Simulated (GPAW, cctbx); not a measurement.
# Structure factors of BaO by PBE, LDA, RPBE and r²SCAN

BaO in the cubic space group Fm3̄m, with a = 5.602 Å. The same cell was run with PBE, LDA, RPBE and r²SCAN in GPAW, and the bars show how far three structure factors of the conventional cell lie from those by PBE. The cell and the atoms were relaxed with PBE first. Core electrons are frozen as in free atoms, for r²SCAN as in those by PBE.

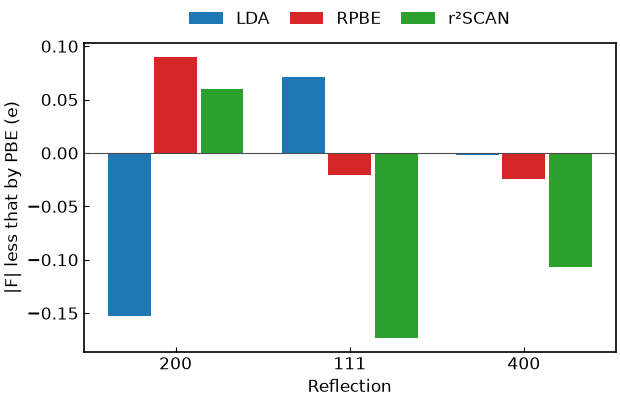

| functional | F(200) (e) | F(111) (e) | F(400) (e) |
| --- | --- | --- | --- |
| PBE | 209.690 | 163.281 | 156.396 |
| LDA | 209.537 | 163.352 | 156.394 |
| RPBE | 209.780 | 163.260 | 156.372 |
| r²SCAN | 209.750 | 163.108 | 156.289 |

The largest difference is −0.173 e, by r²SCAN on 111. For comparison, bonding itself changes |F| of 111 by −1.517 e with PBE, so the choice of functional is a small correction to it.

Unless a measurement is named, the values are calculated.

Run times and hardware (BaO), on shared hosts:

| program | run | level | atoms | k-mesh | cutoff | hardware | runs | wall time |
| --- | --- | --- | --- | --- | --- | --- | --- | --- |
| GPAW | SCF and density | PBE | 2 | 6×6×6 | 550 eV | 4 MPI ranks of Arm Neoverse V1 | 1 | 5.6 s |
| cctbx | structure factors | – | – | – | – | 1 thread of Arm Neoverse V1 | 3 | 0.28 to 0.31 s each |
| GPAW | SCF and density | LDA | 2 | 6×6×6 | 550 eV | 4 MPI ranks of Arm Neoverse V1 | 1 | 5.4 s |
| GPAW | SCF and density | RPBE | 2 | 6×6×6 | 550 eV | 4 MPI ranks of Arm Neoverse V1 | 1 | 5.6 s |
| GPAW | SCF and density | r2SCAN | 2 | 6×6×6 | 550 eV | 4 MPI ranks of Arm Neoverse V1 | 1 | 9.6 s |

Each time is that of one step. Some steps read the files of earlier runs, which need not all be listed here.
